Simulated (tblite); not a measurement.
**SiNH3 (charge +1): geometry relaxation (part 1 of 2)**

- system: SiNH3, charge +1, multiplicity 2
- method: GFN2-xTB geometry optimisation, gas phase (tblite 0.8.0)

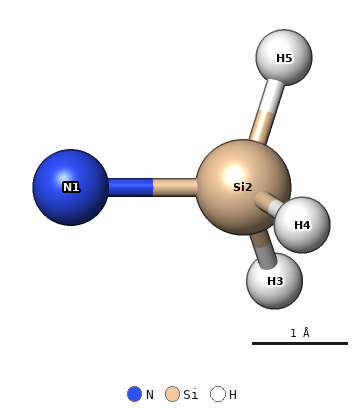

*The starting structure (ball-and-stick view, seen at a tilt; atoms are numbered from 1 in the order of the input).*

Bond lengths as drawn: H–Si 1.47 to 1.49 Å and N–Si 1.83 Å.

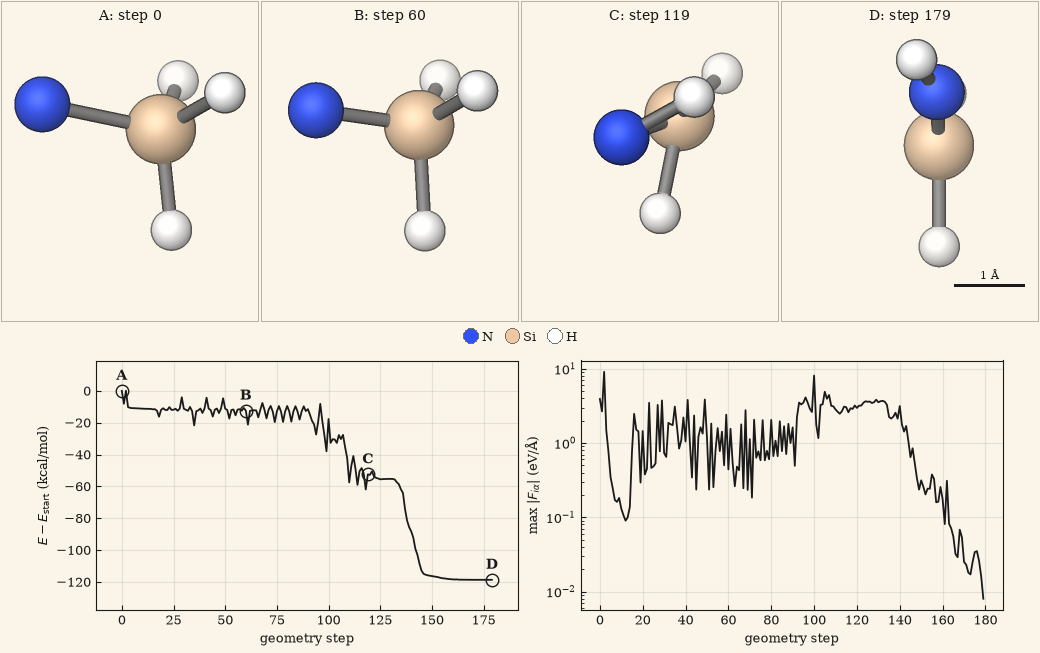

*Frames of the relaxation (ball-and-stick view, seen at a tilt) above the curves, on which the letters mark them (steps are counted from 0).*

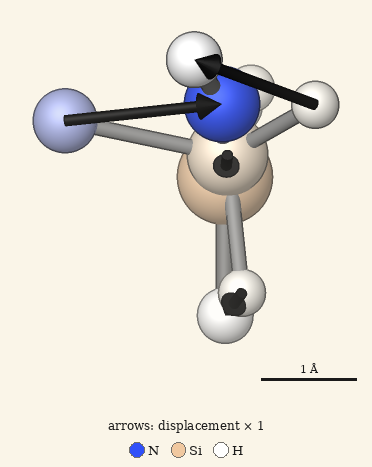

*Start (faint) and end (solid) with the displacements as black arrows, at true length (ball-and-stick view, seen at a tilt). The two geometries are laid on each other by the best rigid fit.*

The atom that moves furthest after the best rigid fit is N1 (1.72 Å). Largest moves by element: N 1.72 Å, H 1.57 Å, Si 0.49 Å. Among the contacts that change: N1–H4 2.686 → 1.009 Å, Si2–H4 1.492 → 2.598 Å, N1–Si2 1.829 → 1.613 Å, Si2–H3 1.466 → 1.461 Å. New bonds form: N1–H4 (2.69 → 1.01 Å). Bonds break: Si2–H4 (1.49 → 2.60 Å). Among the angles that change: N1–Si2–H3 108.3° → 120.9°, N1–Si2–H5 108.8° → 120.9°, H3–Si2–H5 112.7° → 118.2°. After 179 geometry steps the energy has fallen by 118.7 kcal/mol. Largest force component: 3.9 eV/Å at the start, 0.008 eV/Å at the end. (Atoms are counted from 1 in the order of the input.)

These pictures come from the run below.

### Input file
```
{"job": {"kind": "relax", "xc": "GFN2-xTB", "basis": "xTB"}, "charge": 1, "multiplicity": 2}
N      1.739300    -0.046900    -0.165400
Si    -0.083600     0.010600    -0.022200
H     -0.516500     1.397100    -0.220200
H     -0.440000    -0.437800     1.355100
H     -0.666300    -0.914100    -1.012100
```

The first line tells a small driver script what to run in tblite; the rest is the geometry in Å.

Command:
```bash
OMP_NUM_THREADS=1 python <driver script> task.json out
```

### What the program printed
```
step      E/eV     max force
  0    -148.82512    3.931
  1    -149.17620    2.671
  2    -148.82247    9.113
  3    -149.26639    1.503
  4    -149.28866    0.777
  5    -149.29590    0.348
  6    -149.29711    0.247
  7    -149.30192    0.176
  8    -149.30379    0.176
  9    -149.30753    0.211
 10    -149.31120    0.182
 11    -149.31328    0.122
 12    -149.31435    0.107
 13    -149.31526    0.109
 14    -149.31694    0.175
 15    -149.32777    0.827
 16    -149.32419    2.497
 17    -149.36622    1.575
 18    -149.52908    1.673
 19    -149.34166    0.331
 20    -149.29830    1.469
 21    -149.34447    0.412
 22    -149.34763    0.485
 23    -149.26753    3.522
 24    -149.34342    0.490
 25    -149.33995    0.506
 26    -149.31319    0.549
 27    -149.36808    3.477
 28    -149.31014    0.790
 29    -148.99996    3.782
 30    -149.31173    0.748
 31    -149.34059    0.681
 32    -149.36888    1.979
 33    -149.26370    1.797
 34    -149.37716    1.832
 35    -149.76631    3.669
 36    -149.38079    1.753
 37    -149.35626    0.875
 38    -149.30623    1.101
 39    -149.42703    2.349
 40    -149.30831    1.063
 41    -149.01129    3.863
 42    -149.30959    1.053
 43    -149.34752    0.395
 44    -149.52456    2.558
 45    -149.33700    0.337
 46    -149.30697    1.224
 47    -149.42998    1.739
 48    -149.30388    1.350
 49    -149.02821    3.925
 50    -149.31072    1.214
 51    -149.34517    0.305
 52    -149.57962    2.102
 53    -149.34793    0.322
 54    -149.33215    0.836
 55    -149.49160    1.805
 56    -149.33577    0.820
 57    -149.32335    1.446
 58    -149.36550    0.568
 59    -149.29123    2.425
 60    -149.36534    0.515
 61    -149.74630    1.898
 62    -149.36866    0.595
 63    -149.35677    0.331
 64    -149.35445    0.577
 65    -149.35693    0.541
 66    -149.54495    2.094
 67    -149.34010    0.323
 68    -149.15501    2.781
 69    -149.34120    0.305
 70    -149.57485    1.400
 71    -149.34195    0.281
 72    -149.23531    2.067
 73    -149.38663    0.678
 74    -149.67688    0.935
 75    -149.38703    0.608
 76    -149.23943    2.040
 77    -149.38722    0.605
 78    -149.67195    0.911
 79    -149.38714    0.625
 80    -149.23747    2.057
 81    -149.38602    0.696
 82    -149.66316    1.207
 83    -149.38679    0.698
 84    -149.24322    1.971
 85    -149.38608    0.838
 86    -149.60819    1.973
 87    -149.38561    0.786
 88    -149.24620    1.825
 89    -149.37544    1.165
 90    -149.32273    1.965
 91    -149.47299    0.610
 92    -149.64116    2.258
 93    -149.73768    3.647
 94    -150.01373    3.759
 95    -149.65636    3.585
 96    -149.17914    4.239
 97    -149.65115    3.666
 98    -150.03445    3.072
 99    -150.47188    3.174
100    -149.59246   10.653
101    -150.24244    1.855
102    -150.14183    1.257
103    -150.15017    4.398
104    -150.24348    4.607
105    -150.02946    6.009
106    -150.13819    4.843
107    -150.02386    5.273
108    -150.35733    4.377
109    -150.64703    4.134
110    -151.31945    3.565
111    -150.87401    3.471
112    -150.59824    3.119
113    -150.93607    3.499
114    -151.38557    3.763
115    -151.01297    3.616
116    -150.92828    3.246
117    -151.07098    3.475
118    -151.51150    4.106
119    -151.10082    3.862
120    -151.11391    3.502
121    -151.01884    4.222
122    -151.15385    3.836
123    -151.19650    4.302
124    -151.21120    4.618
125    -151.23396    4.487
126    -151.22905    4.522
127    -151.22600    4.257
128    -151.22639    4.379
129    -151.22256    4.994
130    -151.22398    4.445
131    -151.22406    4.654
132    -151.23949    4.669
133    -151.31244    4.466
134    -151.36717    4.165
135    -151.50526    3.118
136    -151.60661    2.944
137    -152.04789    2.487
138    -152.35761    2.605
139    -152.53976    2.132
140    -152.65134    3.181
141    -152.82193    2.002
142    -153.12732    1.820
143    -153.29027    2.158
144    -153.53388    1.303
145    -153.72521    1.036
146    -153.80864    1.013
147    -153.83331    0.582
148    -153.84938    0.417
149    -153.85898    0.291
150    -153.86733    0.465
151    -153.87842    0.272
152    -153.88939    0.214
153    -153.89908    0.298
154    -153.91537    0.341
155    -153.92741    0.410
156    -153.93252    0.474
157    -153.94224    0.171
158    -153.94951    0.169
159    -153.95351    0.337
160    -153.96049    0.181
161    -153.96337    0.112
162    -153.96030    0.384
163    -153.96700    0.115
164    -153.96798    0.086
165    -153.96961    0.077
166    -153.97024    0.045
167    -153.97078    0.036
168    -153.97092    0.076
169    -153.97102    0.061
170    -153.97114    0.039
171    -153.97120    0.031
172    -153.97126    0.025
173    -153.97129    0.024
174    -153.97135    0.027
175    -153.97143    0.035
176    -153.97158    0.036
177    -153.97172    0.026
178    -153.97177    0.016
179    -153.97177    0.008
```

### Trajectory as extended XYZ (Å, eV, eV/Å), 39 of the 180 frames kept, from step=0 to step=179
```
5
Properties=species:S:1:pos:R:3:forces:R:3 step=0 energy=-148.82512
N     1.7393   -0.0469   -0.1654   -3.9150   0.1150   0.3320
Si   -0.0836    0.0106   -0.0222    3.5580  -0.2860  -0.1300
H    -0.5165    1.3971   -0.2202    0.0740   0.3850  -0.0770
H    -0.4400   -0.4378    1.3551    0.1960  -0.0400   0.0700
H    -0.6663   -0.9141   -1.0121    0.0880  -0.1740  -0.1960
5
Properties=species:S:1:pos:R:3:forces:R:3 step=5 energy=-149.29590
N     1.6270   -0.0433   -0.1548    0.0660   0.0070   0.0140
Si   -0.0036    0.0021   -0.0243   -0.3470   0.0000   0.0210
H    -0.5073    1.4027   -0.2224    0.0960  -0.0170  -0.0110
H    -0.4266   -0.4373    1.3509    0.1050   0.0020  -0.0210
H    -0.6565   -0.9153   -1.0142    0.0800   0.0090  -0.0030
5
Properties=species:S:1:pos:R:3:forces:R:3 step=9 energy=-149.30753
N     1.5841   -0.0384   -0.1432   -0.0150   0.0220   0.0440
Si   -0.0546   -0.0001   -0.0234    0.0900  -0.0060  -0.0460
H    -0.4744    1.4097   -0.2288   -0.0090   0.1690  -0.0330
H    -0.3891   -0.4410    1.3562    0.0170  -0.0590   0.1820
H    -0.6331   -0.9213   -1.0258   -0.0830  -0.1260  -0.1480
5
Properties=species:S:1:pos:R:3:forces:R:3 step=14 energy=-149.31694
N     1.5627   -0.0265   -0.1171   -0.0740   0.0550   0.1290
Si   -0.0816   -0.0084   -0.0380    0.0010  -0.0390  -0.0890
H    -0.4527    1.4378   -0.2376    0.0460  -0.1350   0.0220
H    -0.3544   -0.4504    1.3830    0.0950   0.0490  -0.1380
H    -0.6410   -0.9434   -1.0553   -0.0670   0.0700   0.0750
5
Properties=species:S:1:pos:R:3:forces:R:3 step=19 energy=-149.34166
N     1.5677   -0.0019   -0.0735    0.1390   0.1250   0.2570
Si   -0.0706   -0.0333   -0.0713   -0.2930   0.0500  -0.1450
H    -0.4467    1.4335   -0.2365    0.1310  -0.2500   0.0410
H    -0.3323   -0.4466    1.3728    0.2000   0.0650  -0.1640
H    -0.6851   -0.9427   -1.0564   -0.1780   0.0100   0.0120
5
Properties=species:S:1:pos:R:3:forces:R:3 step=24 energy=-149.34342
N     1.5616   -0.0011   -0.0701    0.3300   0.1300   0.2740
Si   -0.0725   -0.0338   -0.0733   -0.4620   0.0460  -0.1570
H    -0.4439    1.4339   -0.2372    0.1220  -0.2450   0.0420
H    -0.3271   -0.4468    1.3732    0.2050   0.0660  -0.1650
H    -0.6851   -0.9432   -1.0575   -0.1970   0.0030   0.0050
5
Properties=species:S:1:pos:R:3:forces:R:3 step=28 energy=-149.31014
N     1.5989   -0.0078   -0.1291   -0.7740   0.1080   0.1160
Si   -0.0596   -0.0249   -0.0323    0.5670  -0.0220  -0.1260
H    -0.4571    1.4247   -0.2306    0.1570  -0.1640   0.0140
H    -0.3866   -0.4474    1.3717    0.0750   0.0240  -0.0490
H    -0.6627   -0.9356   -1.0447   -0.0250   0.0540   0.0450
5
Properties=species:S:1:pos:R:3:forces:R:3 step=33 energy=-149.26370
N     1.6329   -0.0188   -0.1806   -1.7900   0.0760   0.1350
Si   -0.0476   -0.0126    0.0044    1.4730  -0.0500  -0.2400
H    -0.4724    1.4173   -0.2251    0.1680  -0.1000  -0.0100
H    -0.4423   -0.4479    1.3700    0.0140  -0.0130   0.0450
H    -0.6376   -0.9291   -1.0334    0.1340   0.0870   0.0700
5
Properties=species:S:1:pos:R:3:forces:R:3 step=38 energy=-149.30623
N     1.6085    0.0087   -0.1457   -1.0860   0.1390   0.1120
Si   -0.0557   -0.0372   -0.0248    0.8570  -0.0390  -0.0960
H    -0.4471    1.4173   -0.2267    0.2110  -0.1430   0.0060
H    -0.4030   -0.4486    1.3724    0.0490   0.0210  -0.0280
H    -0.6698   -0.9312   -1.0401   -0.0320   0.0220   0.0070
5
Properties=species:S:1:pos:R:3:forces:R:3 step=42 energy=-149.30959
N     1.6062    0.0126   -0.1473   -1.0370   0.1490   0.1020
Si   -0.0560   -0.0396   -0.0218    0.8040  -0.0690  -0.1390
H    -0.4425    1.4166   -0.2270    0.2200  -0.1410   0.0030
H    -0.4030   -0.4486    1.3728    0.0310   0.0120   0.0000
H    -0.6718   -0.9320   -1.0416   -0.0170   0.0480   0.0350
5
Properties=species:S:1:pos:R:3:forces:R:3 step=47 energy=-149.42998
N     1.5160    0.0255    0.0073    1.4930   0.1750   0.7950
Si   -0.0827   -0.0594   -0.1269   -1.6260   0.1470  -0.5990
H    -0.4216    1.4259   -0.2422    0.0800  -0.2570   0.0530
H    -0.2310   -0.4391    1.3608    0.4990   0.0770  -0.1310
H    -0.7477   -0.9439   -1.0638   -0.4460  -0.1420  -0.1190
5
Properties=species:S:1:pos:R:3:forces:R:3 step=52 energy=-149.57962
N     1.4827    0.0473    0.0696    1.4790   0.0770   1.3310
Si   -0.0943   -0.0812   -0.1699   -1.8270   0.3990  -0.9590
H    -0.4054    1.4274   -0.2491    0.0230  -0.4000   0.0570
H    -0.1523   -0.4351    1.3587    0.8900   0.1580  -0.2460
H    -0.7978   -0.9494   -1.0743   -0.5660  -0.2340  -0.1830
5
Properties=species:S:1:pos:R:3:forces:R:3 step=57 energy=-149.32335
N     1.6013    0.0466   -0.1798   -1.4250   0.2300   0.0930
Si   -0.0629   -0.0652    0.0022    1.1220  -0.1390  -0.1310
H    -0.4027    1.4152   -0.2277    0.3560  -0.1910  -0.0040
H    -0.4356   -0.4545    1.3872   -0.0440   0.0250  -0.0170
H    -0.6671   -0.9332   -1.0468   -0.0100   0.0730   0.0590
```

Time and hardware: a run of the GFN2-xTB geometry optimisation behind this (5 atoms in its input) needed 0.08 s (wall time) on one thread of Arm Neoverse V1. The host was shared with other jobs, which can slow a run.
